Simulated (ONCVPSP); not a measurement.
**Pseudopotential generation, with input and output: Br**

System: bromine (Br, Z = 35), core [Ar] 3d10, reference valence 4s2 4p5, valence charge 7.
Method: ONCV potential, PW91, scalar-relativistic, made with ONCVPSP 4.0.1.

**Results in brief**

- outcome: generated, with a ghost state
- cutoffs needed: 67 Ha and 80 Ha (the cutoffs at which the residual kinetic energy of the hardest occupied pseudo-wave falls to 1 and 0.1 mHa per electron)
- ghost test: GHOST(-) flagged for d at -54.3 eV; GHOST(+) flagged for s at 40.8 eV, p at 120.1 eV (flags above 300 eV left out)
- largest excitation error: -19 meV (all-electron minus pseudo) for 4s2 4p2, out of 4 test configurations
- rms error of d²Exc/dni dnj: 4.20 mHa without and 1.94 mHa with the model core
- clearest signs, in the scattering phases, of states that the all-electron atom lacks: s near 1.5 Ha
- range over which the phases arctan(r R′/R) at the test radius agree within 0.05 rad (a looser test near the poles than one of phase shifts): s: up to about 1.5 Ha; p: up to about 3.8 Ha; d: from about -1.6 Ha upwards; f: not judged, local potential alone
- hardware: 1 CPU thread, shared host
- wall time: 3.5 s

**Notes**

The potential has a bound ghost state, so it can't be used as it stands.

**The input**
```
# ATOM AND REFERENCE CONFIGURATION
# atsym  z   nc   nv     iexc    psfile
  Br 35.00    6    2  -109134      upf
#
#   n    l    f
    1    0    2.00
    2    0    2.00
    2    1    6.00
    3    0    2.00
    3    1    6.00
    3    2   10.00
    4    0    2.00
    4    1    5.00
#
# PSEUDOPOTENTIAL AND OPTIMIZATION
# lmax
    2
#
#   l,   rc,      ep,       ncon, nbas, qcut
    0    1.50    0.00    4    8    3.40
    1    1.35    0.00    4    7    4.90
    2    1.30    0.10    3    6    7.50
#
# LOCAL POTENTIAL
# lloc, lpopt,  rc(5),   dvloc0
    4    5    0.85    3.00
#
# VANDERBILT-KLEINMAN-BYLANDER PROJECTORs
# l, nproj, debl
    0    2    3.60
    1    2    1.40
    2    2    1.10
#
# MODEL CORE CHARGE
# icmod, fcfact, rcfact
    3    4.50    1.10
#
# LOG DERIVATIVE ANALYSIS
# epsh1, epsh2, depsh
   -2.00    5.00    0.02
#
# OUTPUT GRID
# rlmax, drl
    6.00    0.01
#
# TEST CONFIGURATIONS
# ncnf
    4
# nvcnf
#   n    l    f
    2
    4    0    2.00
    4    1    4.00
#
    2
    4    0    2.00
    4    1    3.00
#
    2
    4    0    2.00
    4    1    2.00
#
    2
    4    0    1.00
    4    1    5.00
#
```

Launched with:
```bash
oncvpsp.x < Br.dat > Br.out
```

**Output (extracts)**
```
ONCVPSP  (Optimized Norm-Conservinng Vanderbilt PSeudopotential)
scalar-relativistic version 4.0.1

#   n    l    f        energy (Ha)
    1    0    2.00    -4.8951723E+02
    2    0    2.00    -6.3703230E+01
    2    1    6.00    -5.6194697E+01
    3    0    2.00    -8.7490746E+00
    3    1    6.00    -6.3782225E+00
    3    2   10.00    -2.4557386E+00
    4    0    2.00    -7.4261031E-01
    4    1    5.00    -2.9070767E-01

Reference configufation results
  iterations    24
  all-electron total energy (Ha)   -2.60695442D+03

Begin loop to  construct optimized pseudo wave functions
and semi-local pseudopoentials for all angular momenta

   Wellstate for l =  0  n =  6
     eigenvalue =   2.8574
     asymptotic potential =   3.3574
     half-point radius =  3.0964

Calculating optimized projector #   1

 for l=   0

    Fraction of norm inside rc  0.431780
    Optimizing pswf for qcut=   3.40 a_B^-1,  ecut=   5.78 Ha
    Residual kinetic energy error=  3.52D-02 Ha

    Energy error per electron        Cutoff
         Ha          eV             Ha
         0.01000     0.27211       15.60
         0.00100     0.02721       66.92
         0.00010     0.00272       80.02
         0.00001     0.00027      107.18

Calculating optimized projector #   2

 for l=   0

    Fraction of norm inside rc  0.085874
    Optimizing pswf for qcut=   3.40 a_B^-1,  ecut=   5.78 Ha
    Residual kinetic energy error=  1.44D-01 Ha

    Energy error per electron        Cutoff
         Ha          eV             Ha
         0.01000     0.27211       15.60
         0.00100     0.02721       41.66
         0.00010     0.00272       74.66
         0.00001     0.00027      100.12

   Wellstate for l =  1  n =  5
     eigenvalue =   1.1093
     asymptotic potential =   1.6093
     half-point radius =  3.2438

Calculating optimized projector #   1

 for l=   1

    Fraction of norm inside rc  0.175720
    Optimizing pswf for qcut=   4.91 a_B^-1,  ecut=  12.04 Ha
    Residual kinetic energy error=  9.62D-04 Ha

    Energy error per electron        Cutoff
         Ha          eV             Ha
         0.01000     0.27211        3.90
         0.00100     0.02721       11.96
         0.00010     0.00272       62.72
         0.00001     0.00027       83.53

Calculating optimized projector #   2

 for l=   1

    Fraction of norm inside rc  0.126316
    Optimizing pswf for qcut=   4.91 a_B^-1,  ecut=  12.04 Ha
    Residual kinetic energy error=  1.05D-02 Ha

    Energy error per electron        Cutoff
         Ha          eV             Ha
         0.01000     0.27211       16.34
         0.00100     0.02721       86.52
         0.00010     0.00272      108.85
         0.00001     0.00027      127.15

   Wellstate for l =  2  n =  4
     eigenvalue =   0.1000
     asymptotic potential =   0.6000
     half-point radius = 14.1444

   Wellstate for l =  2  n =  5
     eigenvalue =   1.2000
     asymptotic potential =   1.7000
     half-point radius =  4.1911

Calculating optimized projector #   1

 for l=   2

    Fraction of norm inside rc  0.005081
    Optimizing pswf for qcut=   7.50 a_B^-1,  ecut=  28.12 Ha
    Residual kinetic energy error=  3.60D-04 Ha

    Energy error per electron        Cutoff
         Ha          eV             Ha
         0.01000     0.27211        3.30
         0.00100     0.02721       23.23
         0.00010     0.00272       69.64

Calculating optimized projector #   2

 for l=   2

    Fraction of norm inside rc  0.063248
    Optimizing pswf for qcut=   7.50 a_B^-1,  ecut=  28.12 Ha
    Residual kinetic energy error=  8.05D-03 Ha

    Energy error per electron        Cutoff
         Ha          eV             Ha
         0.01000     0.27211       13.03
         0.00100     0.02721      106.95

Construct Vanderbilt / Kleinmman-Bylander projectors

B matrix Hermiticity error, ll=   0
   1   2   -3.1491E-04

  Orthonormal projector coefficients  1.4936E+01  2.9839E+00

B matrix Hermiticity error, ll=   1
   1   2    9.2029E-05

  Orthonormal projector coefficients  3.9124E+01  4.4658E+00

B matrix Hermiticity error, ll=   2
   1   2    1.1618E-05

  Orthonormal projector coefficients -1.8450E+01  3.6921E+00

Model core correction analysis
  based on d2Exc/dn_idn_j

d2excae - all-electron derivatives

   -2.946554D-02   -2.370173D-02
   -2.370197D-02   -2.323451D-02

d2excps - pseudofunction derivatives with no core correction

   -3.635827D-02   -2.688345D-02
   -2.688491D-02   -2.488370D-02

rms 2nd derivative error    4.197741E-03

rmatch, rhocmatch    1.1479    2.1676

Teter function model core charge with specified parameters

d2excps - pseudofunction derivatives with core correction

   -3.234320D-02   -2.540610D-02
   -2.540740D-02   -2.420820D-02

rms 2nd derivative error    1.939226E-03

Pseudoatom total energy  -13.454144

Diagnostic tests using Vanderbilt-Kleinman-Bylander pseudopotentials
  1 or more projectors used as specified by nproj input data

   l    rcore       rmatch      e in        delta e   norm test  slope test

   0   1.5024454   1.5480629  -0.7426103  -0.0000074   1.0000357   1.0000645
   0   1.5024454   1.5480629   2.8573897   0.0000112   1.0001568   1.0001568

   1   1.3571662   1.3983727  -0.2907077   0.0000057   1.0000441   1.0000297
   1   1.3571662   1.3983727   1.1092923   0.0000271   1.0002493   1.0002493

   2   1.3015089   1.3410256   0.1000000  -0.0018033   1.0009627   1.0009627
run_diag: lschvkbbe ERROR   2   3   2  60  1.20000001E+00  1.17837146E+00
   2   1.3015089   1.3410256   1.2000000  -0.0216286   0.0415929   0.0409162

 Testing for bound ghosts
   n   l    E NL Schr. Eq   E Basis Diag.   E Cutoff

   1   0       -0.742618       -0.739418    115.59

   2   1       -0.290702       -0.253109    119.35

       2                       -1.996331    106.17  WARNING - GHOST(-)

 Testing for highly-localized positive-energy ghosts
       l    <radius>/rc     E Basis Diag.   E Cutoff

       0        0.239949        1.498700    115.59  WARNING - GHOST(+)

       1        0.657762        4.411964    119.35  WARNING - GHOST(+)

       1        0.936232       53.887874    119.35  WARNING - GHOST(+)

       1        0.800950      111.405723    119.35  WARNING - GHOST(+)

Test configuration 0

   n   l     f        eae           eps        diff
   1   0  2.0000 -489.51722517
   2   0  2.0000  -63.70323041
   2   1  6.0000  -56.19469708
   3   0  2.0000   -8.74907465
   3   1  6.0000   -6.37822254
   3   2 10.0000   -2.45573864
   4   0  2.0000   -0.74261031   -0.74261774   -7.43D-06
   4   1  5.0000   -0.29070767   -0.29070197    5.70D-06

    Total energies and differences
      AE_ref= -2.60695442D+03  AE_tst= -2.60695442D+03  dif=  0.00D+00
      PS_ref= -1.34541436D+01  PS_tst= -1.34541436D+01  dif=  3.55D-15
      PSP excitation error= -3.55D-15

Test configuration 1

   n   l     f        eae           eps        diff
   1   0  2.0000 -489.93554097
   2   0  2.0000  -64.11818799
   2   1  6.0000  -56.61010373
   3   0  2.0000   -9.16165831
   3   1  6.0000   -6.79072180
   3   2 10.0000   -2.86766471
   4   0  2.0000   -1.12011812   -1.12025583   -1.38D-04
   4   1  4.0000   -0.64436042   -0.64442463   -6.42D-05

    Total energies and differences
      AE_ref= -2.60695442D+03  AE_tst= -2.60649099D+03  dif=  4.63D-01
      PS_ref= -1.34541436D+01  PS_tst= -1.29906006D+01  dif=  4.64D-01
      PSP excitation error= -1.06D-04

Test configuration 2

   n   l     f        eae           eps        diff
   1   0  2.0000 -490.42133658
   2   0  2.0000  -64.59750037
   2   1  6.0000  -57.09025450
   3   0  2.0000   -9.63630995
   3   1  6.0000   -7.26517673
   3   2 10.0000   -3.34100432
   4   0  2.0000   -1.54123822   -1.54162938   -3.91D-04
   4   1  3.0000   -1.04022811   -1.04037478   -1.47D-04

    Total energies and differences
      AE_ref= -2.60695442D+03  AE_tst= -2.60565193D+03  dif=  1.30D+00
      PS_ref= -1.34541436D+01  PS_tst= -1.21512928D+01  dif=  1.30D+00
      PSP excitation error= -3.59D-04

Test configuration 3

   n   l     f        eae           eps        diff
   1   0  2.0000 -490.96567316
   2   0  2.0000  -65.13178462
   2   1  6.0000  -57.62581871
   3   0  2.0000  -10.16326341
   3   1  6.0000   -7.79179518
   3   2 10.0000   -3.86589997
   4   0  2.0000   -1.99650340   -1.99708510   -5.82D-04
   4   1  2.0000   -1.46966283   -1.46968117   -1.83D-05

    Total energies and differences
      AE_ref= -2.60695442D+03  AE_tst= -2.60439972D+03  dif=  2.55D+00
      PS_ref= -1.34541436D+01  PS_tst= -1.08987526D+01  dif=  2.56D+00
      PSP excitation error= -6.86D-04

Test configuration 4

   n   l     f        eae           eps        diff
   1   0  2.0000 -489.99485223
   2   0  2.0000  -64.17631097
   2   1  6.0000  -56.66788596
   3   0  2.0000   -9.22037526
   3   1  6.0000   -6.84910866
   3   2 10.0000   -2.92495952
   4   0  1.0000   -1.15022823   -1.15117923   -9.51D-04
   4   1  5.0000   -0.66852993   -0.66872355   -1.94D-04

    Total energies and differences
      AE_ref= -2.60695442D+03  AE_tst= -2.60601226D+03  dif=  9.42D-01
      PS_ref= -1.34541436D+01  PS_tst= -1.25114326D+01  dif=  9.43D-01
      PSP excitation error= -5.44D-04
```

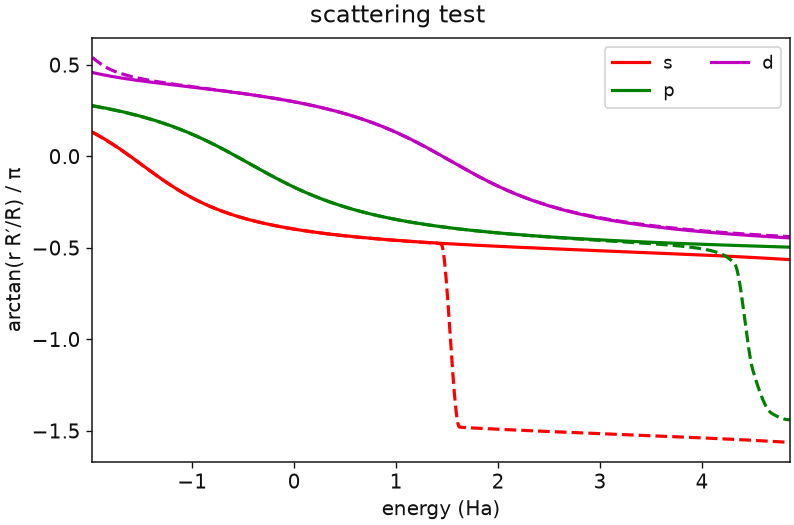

**Figure 1.** Unwrapped phase arctan(r R′/R) in units of π against energy, all-electron (solid) and pseudo (dashed); the pseudo phase is matched to the all-electron one at the reference energy. Here R(r) is the radial function. A near-vertical step is a level narrower than the spacing of the points behind the curves. Not drawn: f: not judged.

- Range over which the phases agree within 0.05 rad: s: up to about 1.5 Ha; p: up to about 3.8 Ha; d: from about -1.6 Ha upwards.
- Ghost states: Going away from the reference energies, the phases part by more than π/2 in: s at about 1.5 Ha (above its reference energy, pseudo phase lower, at the flagged ghost); p at about 4.4 Ha (above its reference energy, pseudo phase lower, at the flagged ghost). Such a step is either a state that only one of the two atoms has or an ordinary level shifted in energy. The separate test gives: GHOST(-) flagged for d at -54.3 eV; GHOST(+) flagged for s at 40.8 eV, p at 120.1 eV (flags above 300 eV left out). The bound ghosts lie below the range of the plot.

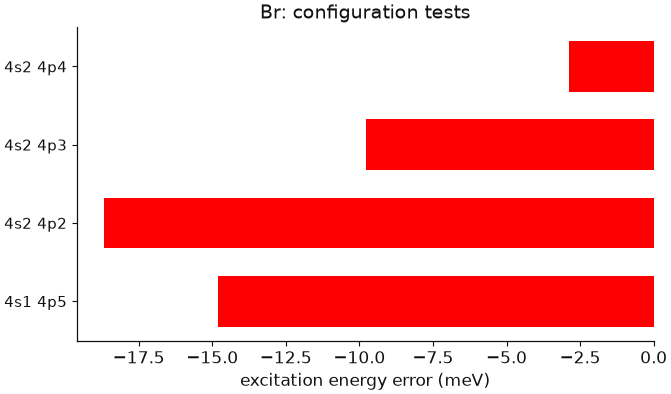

**Figure 2.** Errors, all-electron minus pseudo, of the energies of valence configurations relative to the unpolarised reference 4s2 4p5.

- Worst configuration: 4s2 4p2 (charge +3): the error is -19 meV on an all-electron energy of +69.52 eV relative to the reference, or 0.027 %.
- Configurations within 10 meV and within 50 meV: 2 and 4 of 4. The potential isn't sound: its ghost test gives GHOST(-) flagged for d at -54.3 eV; GHOST(+) flagged for s at 40.8 eV, p at 120.1 eV (flags above 300 eV left out).

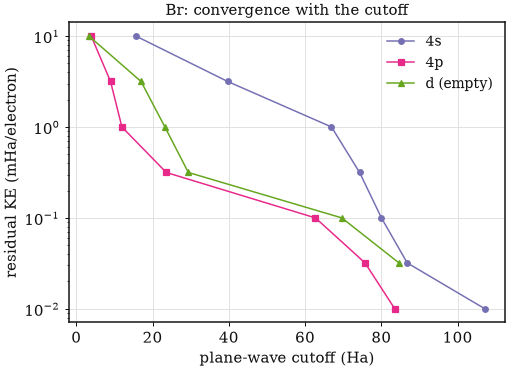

**Figure 3.** Residual kinetic energy of the pseudo-waves (the first of each channel, and further valence shells) beyond the plane-wave cutoff, as the generator prints it.

- Cutoffs for the occupied states: 67 Ha for 1 mHa and 80 Ha for 0.1 mHa per electron. The first is set by 4s.
- Hardest wave at 1 mHa per electron: 4s, with rc = 1.50 bohr and qcut = 3.4 1/bohr. The optimisation minimises, but can't always remove, the kinetic energy above qcut²/2 = 5.8 Ha, and a larger rc would as a rule soften the wave at some cost in transferability.
- Cutoffs for 1 mHa per electron: 4s: 67 Ha; d (empty): 23 Ha; 4p: 12 Ha.

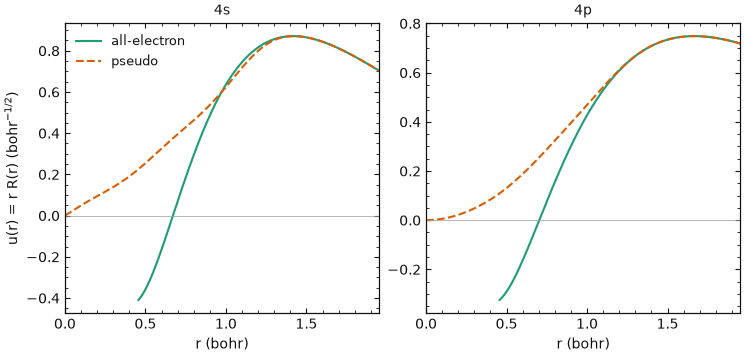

**Figure 4.** All-electron valence functions (solid) with their pseudo partners (dashed). The innermost oscillations of some all-electron curves aren't drawn. Reference configuration 4s2 4p5.

- Matching radii: 4s at 1.50 bohr; 4p at 1.35 bohr. The curves merge smoothly, so the plot gives these only roughly.
- Nodes of the pseudo-waves: 4s has no node; 4p has no node.
- Cutoffs needed: 67 Ha (loose) and 80 Ha (tight), as the cutoffs at which the residual kinetic energy of the hardest occupied pseudo-wave falls to 1 and 0.1 mHa per electron.
